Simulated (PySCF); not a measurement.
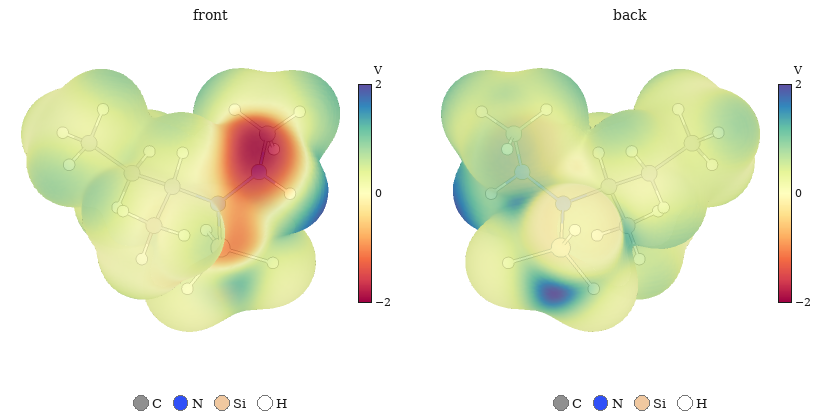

C5H16N2Si. The molecular electrostatic potential painted on the density surface at 0.004 e/bohr³, seen from the front and from behind; red is negative and blue positive.

Geometry: GFN2-xTB.

These are results of PySCF, PBE0/pcSseg-1, SCF density, gas phase, non-relativistic, not measurements.

```yaml
atoms:
  - { symbol: C, position_ang: [-2.6226, 0.6862, -0.6600] }
  - { symbol: C, position_ang: [-1.2313, 0.0794, -0.7943] }
  - { symbol: C, position_ang: [-0.5043, -0.0606, 0.5483] }
  - { symbol: C, position_ang: [-1.1271, -1.1478, 1.4231] }
  - { symbol: N, position_ang: [0.9161, -0.3153, 0.3681] }
  - { symbol: Si, position_ang: [1.5693, -1.4928, -0.7047] }
  - { symbol: N, position_ang: [1.7116, 0.7189, 0.9210] }
  - { symbol: C, position_ang: [2.0918, 1.7386, -0.0420] }
  - { symbol: H, position_ang: [-3.2750, 0.0432, -0.0756] }
  - { symbol: H, position_ang: [-2.5705, 1.6574, -0.1721] }
  - { symbol: H, position_ang: [-3.0710, 0.8208, -1.6418] }
  - { symbol: H, position_ang: [-1.3024, -0.9032, -1.2648] }
  - { symbol: H, position_ang: [-0.6266, 0.7132, -1.4463] }
  - { symbol: H, position_ang: [-0.5682, 0.8929, 1.0864] }
  - { symbol: H, position_ang: [-0.5547, -1.2482, 2.3412] }
  - { symbol: H, position_ang: [-1.1197, -2.1009, 0.9017] }
  - { symbol: H, position_ang: [-2.1516, -0.8945, 1.6803] }
  - { symbol: H, position_ang: [0.7985, -2.7222, -0.5441] }
  - { symbol: H, position_ang: [2.9555, -1.6529, -0.2569] }
  - { symbol: H, position_ang: [1.5836, -1.1305, -2.1346] }
  - { symbol: H, position_ang: [2.5501, 0.2946, 1.3107] }
  - { symbol: H, position_ang: [1.1868, 2.2255, -0.4040] }
  - { symbol: H, position_ang: [2.7046, 2.4783, 0.4698] }
  - { symbol: H, position_ang: [2.6454, 1.3396, -0.9019] }
```

> Where is the surface potential most negative and most positive?

The most negative region (about −1.8 V) lies over N7, the most positive (about +1.8 V) over Si6 and H21. N7 is a likely acceptor of a hydrogen bond.

> What dipole moment does the calculation give?

Its dipole moment is 0.72 D.

Run time: the PBE0/pcSseg-1 NMR shielding run behind this (24 atoms in its input) took 56 s of wall time on one thread of Arm Neoverse V1, with a peak memory of 1.1 GiB. The host was shared, so the time is rough.
